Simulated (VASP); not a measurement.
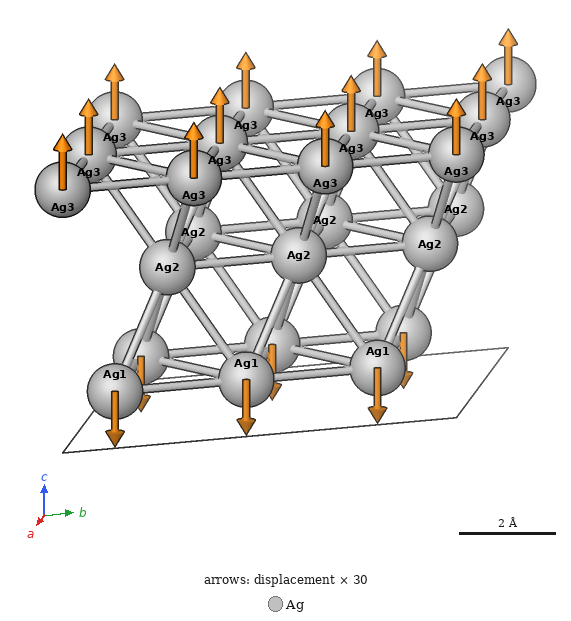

A relaxation of a slab of composition Ag. The starting structure is drawn; orange arrows show the displacements, magnified 30 times.

Style: ball-and-stick. Shown: the 2 × 3 repeat of the cell, outlined in the plane, without the vacuum, slightly off an axis.

The run lets the atoms move in a fixed cell.

Method: Kohn-Sham DFT of a periodic cell, PBE, VASP PAW PBE potentials, recommended in VASP.

Input file:
```
  PREC = Accurate
  ENCUT = 240
  EDIFF = 1E-6
  ISMEAR = 1
  SIGMA = 0.1
  LREAL = False
  LASPH = True
  NELM = 120
  ALGO = Fast
  ISIF = 2
  LWAVE = False
  LCHARG = False
  LDIPOL = True
  IDIPOL = 3
  DIPOL = 0.5 0.5 0.500
  GGA = PE
  IBRION = 2
  NSW = 90
  EDIFFG = -0.02
  KPAR = 2
```

Run as
```bash
cat potpaw_PBE.64/Ag/POTCAR > POTCAR
mpirun -np 2 vasp_std > vasp.out
```

Q: What did the optimiser do to the structure, and how much energy did it gain?

A: The largest moves, 0.041 Å, are those of Ag1 and Ag3. Ag3 goes along the normal (+c). The cell stays as it was. Among the contacts that change: Ag1–Ag2 2.905 → 2.938 Å. After 5 geometry steps the energy has fallen by 5.3 meV per cell of the calculation. Largest force component: 0.13 eV/Å at the start, 0.0066 eV/Å at the end.

Time and hardware: the PBE relaxation behind this (3 atoms in its input) needed 32 s of wall time on 2 MPI ranks of Intel Xeon 6975P-C (Granite Rapids). The host was shared with other jobs.
